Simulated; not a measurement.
# How settings change the result for random zinc-blende (Ga, In, Al)As solid solution (64 atoms), part 2 of 3

One fixed geometry of random zinc-blende (Ga, In, Al)As solid solution (64 atoms) is solved on a ladder of settings. A setting counts as converged where the r.m.s. difference of forces stays under 1 % of the r.m.s. force.

Kohn-Sham DFT, PBE, PAW (set soft_2), plane waves.

The cell: 10 In, 32 As, 11 Ga and 11 Al. The host structure and its lattice constant were typed by rule, without a check against the phase diagram. Only the Γ point is sampled in the main run, in a cell whose shortest periodic width is 12 Å.

So far. Step 3 (Functional BLYP): Forces differ from the reference by 53 meV/Å r.m.s., 4.8 % of their size; the pressure by +3.0 GPa and the gap by -0.085 eV. Step 4 (Cutoff 200 eV): Forces differ from the reference by 117 meV/Å r.m.s., 11 % of their size, far over a tolerance of 1 %; the energy by +5225 meV/atom, the pressure by +1.5 GPa and the gap by -0.21 eV. The setting is coarser than the default on purpose.

**5. K-mesh 2×2×2**

A denser mesh tests the sampling of the Brillouin zone.

The input, input.yaml:

```yaml
crystal:
  lattice:
    - [11.554, 0.0, 0.0]
    - [0.0, 11.554, 0.0]
    - [0.0, 0.0, 11.554]
  atoms:
    [... the 64 atom lines of step 2 ...]
kpoints:
  mp_grid: { grid: [2, 2, 2] }
hamiltonian:
  xc: pbe
scf:
  occupations: { method: gaussian, width: 0.025 }
output:
  forces: true
  stress: true
  populations: true
  dos:
    method: { smearing: { sigma: 0.15 } }
    de: 0.1
    projected: { site_lists: { Al: [Al], As: [As], Ga: [Ga], In: [In] } }
  eigenvalues: true
```

On the command line:

```sh
dft run input.yaml --threads 8 --pin off --max-ram 15872MiB --backend cpu --events-out ev --progress --plain --runs-dir out
```

Numbers of over 12 decimals in the logs are rounded to 6 here.

The log of the run:

```text
[...]
Crystal: 64 atoms, lattice volume = 1542.400 Å³
Basis set: ecut = 420 eV, 30095 PW (Γ), exchange–correlation on 160×160×160 points (8 copies of the dense FFT grid, shifted against one another)
Bands: 472, of which v1, the nominal top of the filled ones, is band 393 counted from 1 (392 counted from 0)
Symmetry: 1 space group operations
[...]
k-points: 8
[...]
SCF iter   1: F=—  HF=-258913.546067 eV  |F-HF|=—  |Δ(HF+E_count)|=         —  Δρ=1.62e-3  dr2=9.25e-2  ethr=1.77e-3  ⟨swp⟩=6.0  Hψ=14748  notcnv=0  defer=175
[...]
SCF iter   8: F=—  HF=-258913.515497 eV  |F-HF|=—  |Δ(HF+E_count)|=   2.32e-6  Δρ=2.06e-6  dr2=1.04e-7  ethr=1.22e-10  ⟨swp⟩=2.0  Hψ=6203  notcnv=0  defer=580
SCF iter   9: F=-258913.515497 eV  HF=-258913.515497 eV  |F-HF|=1.08e-8  |Δ(HF+E_count)|=   1.22e-7  Δρ=7.13e-7  dr2=1.03e-8  ethr=1.27e-11  ⟨swp⟩=11.1  Hψ=19430  notcnv=0
SCF 1 converged in 9 iterations: F = -258913.515497 eV  dr2 = 1.03e-8
[...]
SCF converged after 9 iterations
Free energy (F): -258913.515497 eV
[...]
Internal energy: -258913.515497 eV  (E = F + TS)
E sigma→0 (E₀):  -258913.515497 eV
Fermi energy:    7.937075 eV
[...]
Σ components = -258913.515497   (vs F -258913.515497, Δ=0.00e0)
--- Forces (eV/Å), atoms counted from 1 ---
  atom   1  In     0.38932109    -0.07750095    -0.79018268
  atom   2  As    -0.18488849     0.39704191    -0.62440377
  atom   3  In     0.02173868     1.34523370     0.17274612
  atom   4  As     0.03568831    -0.02886152     0.87773557
[...]
atom  64  As    -1.76017862     1.69105979    -1.12410881
  max |Σ_I F_I| component: 1.48e-5 eV/Å
--- Stress (GPa, compression-positive) ---
        5.221149       0.813731      -0.513791
        0.813732       4.961311       0.349855
       -0.513791       0.349858       5.136155
  P = ⅓ Tr σ = 5.1062 GPa (51.062 kbar)
--- Band table (eV; the first three rows and the last of 8) ---
[...]
--- Löwdin populations: 64 sites ---
  site symbol       q [e]
     0     In     12.7017
     1     As     15.1827
     2     In     12.7039
[...]
63     As     15.1451
  spilling = 0.001876 (of n_electrons = 786.000000)
```

It took 64 s on 8 threads of AMD EPYC 9R45, shared host; peak memory 11 GiB.

The program notes that it cut back its work space to fit the memory limit.

Forces differ from the reference by 28 meV/Å r.m.s., 2.6 % of their size, over a tolerance of 1 %; the energy by -78 meV/atom, the pressure by -0.19 GPa and the gap by +0.028 eV. It took 64 s and 9 cycles; the reference's time can't be set against it, since the two runs asked for unlike analyses. This is the tighter run, so the reference isn't converged in this setting (nor is this run shown to be).

**6. Cutoff 600 eV**

The basis is enlarged, to see how much basis error the reference still holds. It goes from 420 to 600 eV.

input.yaml, the sections that differ from step 5:

```yaml
kpoints:
  mp_grid: { grid: [1, 1, 1] }
output:
  forces: true
  stress: true
  populations: true
  dos:
    method: { smearing: { sigma: 0.1 } }
    de: 0.1
    projected: { site_lists: { Al: [Al], As: [As], Ga: [Ga], In: [In] } }
  eigenvalues: true
basis:
  ecutwfc: "600 eV"
# crystal, hamiltonian, scf: as in step 5
```

The log of the run:

```text
[...]
Crystal: 64 atoms, lattice volume = 1542.400 Å³
Basis set: ecut = 600 eV, 51483 PW (Γ), exchange–correlation on 192×192×192 points (8 copies of the dense FFT grid, shifted against one another)
Bands: 472, of which v1, the nominal top of the filled ones, is band 393 counted from 1 (392 counted from 0)
Symmetry: 1 space group operations
[...]
k-points: 1
[...]
SCF iter   1: F=—  HF=-258908.607101 eV  |F-HF|=—  |Δ(HF+E_count)|=         —  Δρ=1.66e-3  dr2=7.05e-2  ethr=1.77e-3  ⟨swp⟩=6.0  Hψ=1842  notcnv=0  defer=35
[...]
SCF iter   7: F=—  HF=-258908.589034 eV  |F-HF|=—  |Δ(HF+E_count)|=   9.08e-6  Δρ=6.65e-6  dr2=8.56e-7  ethr=1.04e-9  ⟨swp⟩=2.0  Hψ=634  notcnv=0  defer=71
SCF iter   8: F=-258908.589036 eV  HF=-258908.589036 eV  |F-HF|=1.99e-8  |Δ(HF+E_count)|=   1.61e-6  Δρ=1.98e-6  dr2=8.96e-8  ethr=1.27e-11  ⟨swp⟩=10.0  Hψ=2840  notcnv=0
SCF 1 converged in 8 iterations: F = -258908.589036 eV  dr2 = 8.96e-8
[...]
SCF converged after 8 iterations
Free energy (F): -258908.589036 eV
[...]
Internal energy: -258908.589036 eV  (E = F + TS)
E sigma→0 (E₀):  -258908.589036 eV
Fermi energy:    7.975865 eV
[...]
Σ components = -258908.589036   (vs F -258908.589036, Δ=0.00e0)
--- Forces (eV/Å), atoms counted from 1 ---
  atom   1  In     0.41349941    -0.13274187    -0.82294529
  atom   2  As    -0.17981308     0.46439994    -0.60666897
  atom   3  In     0.05778647     1.35159225     0.16326624
  atom   4  As     0.06469549     0.02567985     0.90149616
[...]
atom  64  As    -1.80190806     1.73179100    -1.12402662
  max |Σ_I F_I| component: 3.80e-5 eV/Å
--- Stress (GPa, compression-positive) ---
        5.415156       0.791661      -0.506571
        0.791662       5.166721       0.332425
       -0.506571       0.332428       5.308179
  P = ⅓ Tr σ = 5.2967 GPa (52.967 kbar)
--- Band table (eV) ---
[...]
--- Löwdin populations: 64 sites ---
  site symbol       q [e]
     0     In     12.6795
     1     As     15.2072
     2     In     12.6796
[...]
63     As     15.1658
  spilling = 0.001848 (of n_electrons = 786.000000)
```

Run time: 10 s. Hardware: 8 threads; peak memory 3.7 GiB; 72 s of CPU time.

Forces differ from the reference by 0.23 meV/Å r.m.s., 0.021 % of their size, well within a tolerance of 1 %; the energy by -1.0 meV/atom.

**7. Support functions high**

With localised support functions most steps grow linearly with size, though the diagonalisation grows faster unless the density matrix is cut; this run measures error and cost at this size.

This step: Kohn-Sham DFT, PBE, PAW (set soft_2), localised support functions (high).

input.yaml, the sections that differ from step 6:

```yaml
scf:
  occupations: { method: gaussian, width: 0.025 }
  eigensolver: { kind: { support_functions: { accuracy: high } } }
  max_iter: 150
output:
  forces: true
  stress: true
  populations: true
  dos:
    method: { smearing: { sigma: 0.15 } }
    de: 0.1
    projected: { site_lists: { Al: [Al], As: [As], Ga: [Ga], In: [In] } }
# crystal, kpoints, hamiltonian: as in step 6
# basis: removed
```

The log of the run:

```text
Warning: scf.eigensolver.kind.support_functions: disabling space-group detection — the functions' gradient is summed over unrotated k-points, so no spatial operation reduces the k-mesh or symmetrises the density; time reversal is kept, so that k and −k are solved as one point where they differ and the mesh holds both, and exact exchange and, on two spinor components, a DFT+U term hold to it where the run has them: [...]
settings of this run that can trade accuracy for cost: scf.eigensolver.kind.support_functions [...]
[...]
Crystal: 64 atoms, lattice volume = 1542.400 Å³
Basis set: ecut = 420 eV, 30095 PW (Γ), exchange–correlation on 160×160×160 points (8 copies of the dense FFT grid, shifted against one another)
Bands: 472, of which v1, the nominal top of the filled ones, is band 393 counted from 1 (392 counted from 0)
Symmetry: 1 space group operations
k-points: 1
[...]
SCF iter   1: F=—  HF=-258879.840330 eV  |F-HF|=—  |Δ(HF+E_count)|=         —  Δρ=3.50e-2  dr2=1.29e1  ethr=1.00e-1
[...]
SCF iter  21: F=—  HF=-258908.595944 eV  |F-HF|=—  |Δ(HF+E_count)|=   6.40e-5  Δρ=5.45e-7  dr2=6.61e-9  ethr=1.00e-12  κ⁻¹=1.0e0(r=1)
SCF iter  22: F=-258908.596099 eV  HF=-258908.596099 eV  |F-HF|=2.62e-10  |Δ(HF+E_count)|=   1.55e-4  Δρ=4.73e-7  dr2=4.88e-9  ethr=1.00e-12
SCF 1 converged in 22 iterations: F = -258908.596836 eV  dr2 = 4.88e-9
[...]
output.dos: on the support functions the solved levels are converged up to 4.107 eV from the Fermi level, so that the curves end at 3.250 eV, below the run's highest bands: a larger scf.n_extra_bands or scf.max_iter (beside forces or a stress its default or more) can extend them
SCF converged after 22 iterations
Stability not checked: this state was not tested for a lower state beside it, because the mixer in use, unlike msr1, does not test its closes by its own steps (another_mixer; see scf.mixing.algorithm and scf.lower_state_search)
Free energy (F): -258908.596836 eV
[...]
Internal energy: -258908.596836 eV  (E = F + TS)
E sigma→0 (E₀):  -258908.596836 eV
Fermi energy:    7.975862 eV
[...]
Σ components = -258908.596836   (vs F -258908.596836, Δ=0.00e0)
--- Forces (eV/Å), atoms counted from 1 ---
  atom   1  In     0.41345002    -0.13273195    -0.82285590
  atom   2  As    -0.17984244     0.46436819    -0.60666123
  atom   3  In     0.05775943     1.35148997     0.16324849
  atom   4  As     0.06472429     0.02570868     0.90151817
[...]
atom  64  As    -1.80182859     1.73167596    -1.12392939
  max |Σ_I F_I| component: 7.34e-5 eV/Å
--- Stress (GPa, compression-positive) ---
        5.414630       0.791640      -0.506552
        0.791641       5.166228       0.332378
       -0.506553       0.332382       5.307619
  P = ⅓ Tr σ = 5.2962 GPa (52.962 kbar)
--- Band table (eV) ---
[...]
guard bands above this table: 68 of the run's 472 bands (output.publish_guard_bands: true publishes all)
--- Löwdin populations: 64 sites ---
  site symbol       q [e]
     0     In     12.6794
     1     As     15.2073
     2     In     12.6795
[...]
63     As     15.1658
  spilling = 0.001849 (of n_electrons = 786.000000)
[...]
```

The job ended after 1.8 min (8 threads; peak memory 5.3 GiB).

The program notes that the band table was not solved further than the SCF left it and it switched symmetry off.

Keys that differ from the reference: support_functions.accuracy = "high" and scf.max_iter = 150.

Forces differ from the reference by 0.27 meV/Å r.m.s., 0.025 % of their size, well within a tolerance of 1 %; the energy by -1.1 meV/atom. It took 1.8 min and 22 cycles; the reference's time can't be set against it, since the two runs asked for unlike analyses.

**8. Norm-conserving potentials (1143 eV)**

Another set of potentials is tried, to see how much of the result hangs on them. Both sets freeze the same number of core electrons. Besides, the cutoff goes from 420 to 1143 eV.

This step: Kohn-Sham DFT, PBE, norm-conserving pseudopotentials, plane waves.

input.yaml, the sections that differ from step 7:

```yaml
hamiltonian:
  xc: pbe
  pseudopotentials: { kind: nc }
scf:
  occupations: { method: gaussian, width: 0.025 }
output:
  forces: true
  stress: true
  populations: true
  dos:
    method: { smearing: { sigma: 0.15 } }
    de: 0.1
    projected: { site_lists: { Al: [Al], As: [As], Ga: [Ga], In: [In] } }
  eigenvalues: true
# crystal, kpoints: as in step 7
```

The log of the run:

```text
[...]
Crystal: 64 atoms, lattice volume = 1542.400 Å³
Basis set: ecut = 1142.878222 eV, 135403 PW (Γ), exchange–correlation on 256×256×256 points (8 copies of the dense FFT grid, shifted against one another)
Bands: 472, of which v1, the nominal top of the filled ones, is band 393 counted from 1 (392 counted from 0)
Symmetry: 1 space group operations
[...]
k-points: 1
[...]
SCF iter   1: F=—  HF=-135177.562020 eV  |F-HF|=—  |Δ(HF+E_count)|=         —  Δρ=3.53e-2  dr2=1.84e1  ethr=3.10e-3  ⟨swp⟩=7.0  Hψ=1863  notcnv=0  defer=29
[...]
SCF iter   9: F=—  HF=-135174.048611 eV  |F-HF|=—  |Δ(HF+E_count)|=   2.33e-3  Δρ=6.14e-6  dr2=1.23e-6  ethr=8.60e-10  ⟨swp⟩=4.0  Hψ=998  notcnv=0  defer=71
SCF iter  10: F=-135174.048612 eV  HF=-135174.048611 eV  |F-HF|=1.33e-7  |Δ(HF+E_count)|=   6.88e-7  Δρ=2.05e-6  dr2=8.51e-8  ethr=1.27e-11  ⟨swp⟩=19.0  Hψ=3938  notcnv=0
SCF 1 converged in 10 iterations: F = -135174.048612 eV  dr2 = 8.51e-8
SCF converged after 10 iterations
Free energy (F): -135174.048612 eV
[...]
Internal energy: -135174.048612 eV  (E = F + TS)
E sigma→0 (E₀):  -135174.048612 eV
Fermi energy:    8.307607 eV
[...]
Σ components = -135174.048612   (vs F -135174.048612, Δ=0.00e0)
--- Forces (eV/Å), atoms counted from 1 ---
  atom   1  In     0.41246017    -0.13247320    -0.82631530
  atom   2  As    -0.17794454     0.46623675    -0.60960281
  atom   3  In     0.05802381     1.35808479     0.16576594
  atom   4  As     0.06680710     0.02775804     0.90519885
[...]
atom  64  As    -1.81204918     1.73872666    -1.13187019
  max |Σ_I F_I| component: 3.45e-5 eV/Å
--- Stress (GPa, compression-positive) ---
        5.492260       0.800246      -0.512680
        0.800246       5.243217       0.331068
       -0.512680       0.331068       5.384348
  P = ⅓ Tr σ = 5.3733 GPa (53.733 kbar)
--- Band table (eV) ---
[...]
--- Löwdin populations: 64 sites ---
  site symbol       q [e]
     0     In     12.7119
     1     As     15.1922
     2     In     12.7111
[...]
63     As     15.1444
  spilling = 0.001748 (of n_electrons = 786.000000)
```

Wall time 23 s (8 threads); peak memory 7.4 GiB; 2.8 min of CPU time.

Forces differ from the reference by 5.3 meV/Å r.m.s., 0.49 % of their size; the pressure by +0.075 GPa. It took 23 s and 10 cycles; the reference's time can't be set against it, since the two runs asked for unlike analyses.

**9. With scf.mixing.preconditioner = "none"**

Changed here: scf.mixing.preconditioner = "none".

This step: Kohn-Sham DFT, PBE, PAW (set soft_2), plane waves.

input.yaml: that of step 8 with these lines changed.

```diff
@@ -11,5 +11,5 @@
   xc: pbe
-  pseudopotentials: { kind: nc }
 scf:
   occupations: { method: gaussian, width: 0.025 }
+  mixing: { preconditioner: none }
 output:
```

The log of the run:

```text
[...]
Crystal: 64 atoms, lattice volume = 1542.400 Å³
Basis set: ecut = 420 eV, 30095 PW (Γ), exchange–correlation on 160×160×160 points (8 copies of the dense FFT grid, shifted against one another)
Bands: 472, of which v1, the nominal top of the filled ones, is band 393 counted from 1 (392 counted from 0)
Symmetry: 1 space group operations
[...]
k-points: 1
[...]
SCF iter   1: F=—  HF=-258908.543338 eV  |F-HF|=—  |Δ(HF+E_count)|=         —  Δρ=1.61e-3  dr2=6.99e-2  ethr=1.77e-3  ⟨swp⟩=6.0  Hψ=1834  notcnv=0  defer=20
SCF iter   2: F=—  HF=-258908.535330 eV  |F-HF|=—  |Δ(HF+E_count)|=   8.01e-3  Δρ=9.76e-4  dr2=7.40e-2  ethr=8.90e-6  ⟨swp⟩=2.0  Hψ=919  notcnv=0  defer=71
[...]
SCF iter  10: F=—  HF=-258908.524646 eV  |F-HF|=—  |Δ(HF+E_count)|=   4.36e-7  Δρ=2.19e-6  dr2=1.78e-7  ethr=1.27e-11  ⟨swp⟩=12.0  Hψ=2409  notcnv=0
SCF iter  11: F=-258908.524646 eV  HF=-258908.524646 eV  |F-HF|=1.37e-8  |Δ(HF+E_count)|=   5.66e-8  Δρ=9.02e-7  dr2=3.61e-8  ethr=1.27e-11  ⟨swp⟩=2.0  Hψ=1396  notcnv=0
SCF 1 converged in 11 iterations: F = -258908.524646 eV  dr2 = 3.61e-8
[...]
SCF converged after 11 iterations
Free energy (F): -258908.524646 eV
[...]
Internal energy: -258908.524646 eV  (E = F + TS)
E sigma→0 (E₀):  -258908.524646 eV
Fermi energy:    7.976156 eV
[...]
Σ components = -258908.524646   (vs F -258908.524646, Δ=0.00e0)
--- Forces (eV/Å), atoms counted from 1 ---
  atom   1  In     0.41357051    -0.13278522    -0.82311905
  atom   2  As    -0.17971641     0.46470328    -0.60696854
  atom   3  In     0.05773548     1.35144953     0.16329864
  atom   4  As     0.06495064     0.02593759     0.90184333
[...]
atom  64  As    -1.80211799     1.73228399    -1.12443137
  max |Σ_I F_I| component: 8.15e-6 eV/Å
--- Stress (GPa, compression-positive) ---
        5.416935       0.791506      -0.506464
        0.791507       5.168419       0.332432
       -0.506465       0.332435       5.309834
  P = ⅓ Tr σ = 5.2984 GPa (52.984 kbar)
--- Band table (eV) ---
[...]
--- Löwdin populations: 64 sites ---
  site symbol       q [e]
     0     In     12.6796
     1     As     15.2072
     2     In     12.6797
[...]
63     As     15.1657
  spilling = 0.001848 (of n_electrons = 786.000000)
```

Wall time 7.4 s (8 threads); peak memory 2.4 GiB; 52 s of CPU time.

Forces differ from the reference by 0.007 meV/Å r.m.s., 6.0e-4 % of their size, well within a tolerance of 1 %.

**10. Cost against change**

Differences are against the plane-wave reference (Kohn-Sham DFT, PBE, PAW (set soft_2), plane waves), whose r.m.s. force component is 1.09 eV/Å. Energies are set beside the reference only for runs with its functional, potentials and electron count. The program adds a Pulay correction for the finite basis to its stress, so pressure follows the cutoff otherwise than in a code without one. Times are for 8 threads of AMD EPYC 9R45, shared host. The reference's time includes grids, which some other runs skip.

```
                                 run  Δ force, r.m.s. (meV/Å)  share of r.m.s. force (%)  Δ energy (meV/atom)  Δ pressure (GPa)  Δ gap (eV)  cycles     time  host memory (GiB)
                           reference                        -                          -                    -                 -           -       8    7.2 s                2.4
                     functional BLYP                     52.8                       4.82                    -              3.04     -0.0849       9      7 s                2.4
                       cutoff 200 eV                      117                       10.6                 5225              1.54      -0.211      11    3.3 s                1.2
                        k-mesh 2×2×2                     28.2                       2.57                -78.0            -0.192      0.0276       9     64 s                 11
                       cutoff 600 eV                    0.235                     0.0215                -1.01           -0.0017      2.0e-4       8     10 s                3.7
              support functions high                    0.271                     0.0247                -1.13           -0.0022      3.0e-4      22  1.8 min                5.3
norm-conserving potentials (1143 eV)                     5.31                      0.485                    -            0.0749     -0.0019      10     23 s                7.4
  scf.mixing.preconditioner = "none"                    0.007                     6.0e-4                    0                 0           0      11    7.4 s                2.4
```

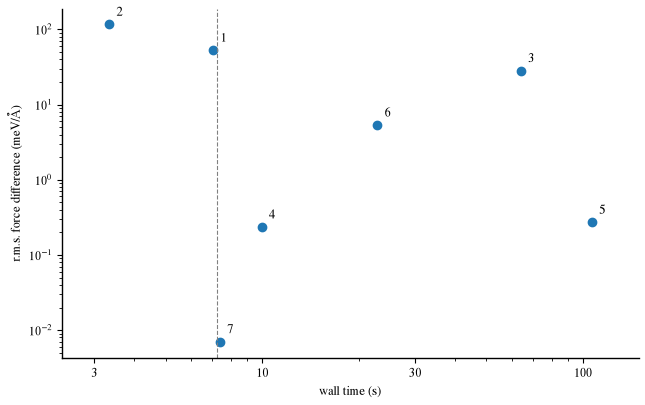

Force difference from the reference against wall time; the dashed line marks the reference's time. Points: 1 functional BLYP; 2 cutoff 200 eV; 3 k-mesh 2×2×2; 4 cutoff 600 eV; 5 support functions high; 6 norm-conserving potentials (1143 eV); 7 scf.mixing.preconditioner = "none".

[end of part 2 of 3]

[Logs are printed without paths, hosts, clocks, repeated set-up lines and the standing remarks that a program may print on its own settings, such as how far it seeks lower states.]

[Hosts, paths, dates, database ids (printed as entryN), source tags and the programs' standing remarks are cut or masked in the printed files.]
